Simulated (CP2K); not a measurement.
# The F K edge of trifluorosilane in the gas phase

The F K edge of one free molecule of trifluorosilane (SiHF₃), computed by linear-response time-dependent DFT in CP2K (PBE with 45 % exact exchange, aug-pc-2 basis) at a relaxed geometry; the core level is corrected by the GW2X method. Each line is drawn as a Gaussian of 0.4 eV full width. The dashed line marks the ionisation threshold.

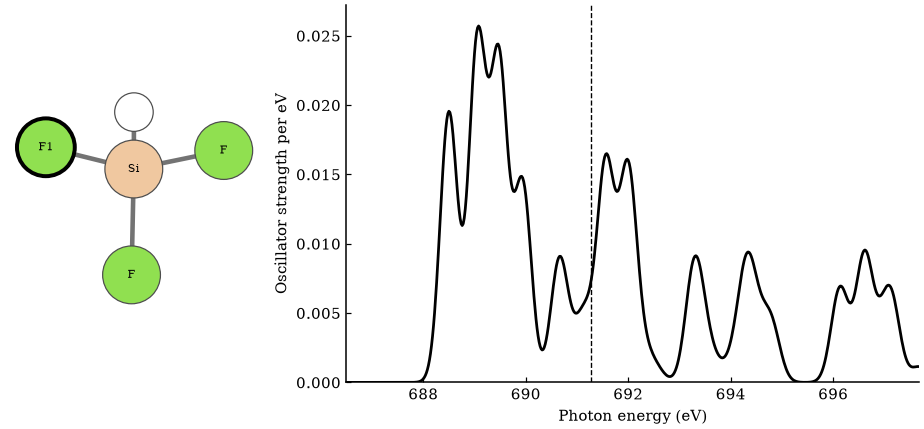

The first maximum lies at 688.5 eV, 2.8 eV below the threshold at 691.3 eV. F1 stands for three atoms with the same bonds; the curves are for one atom. Vibrations and relativity are left out; lines and thresholds can be off by up to about 3 eV. Lines above the threshold stand for a continuum and depend on the basis set.

Run time: 34 s on 2 threads of Arm Neoverse V1, shared host (CP2K, core-level spectrum, PBEh(45%), all-electron, F3HSi, 5 atoms, basis aug-pc-2).
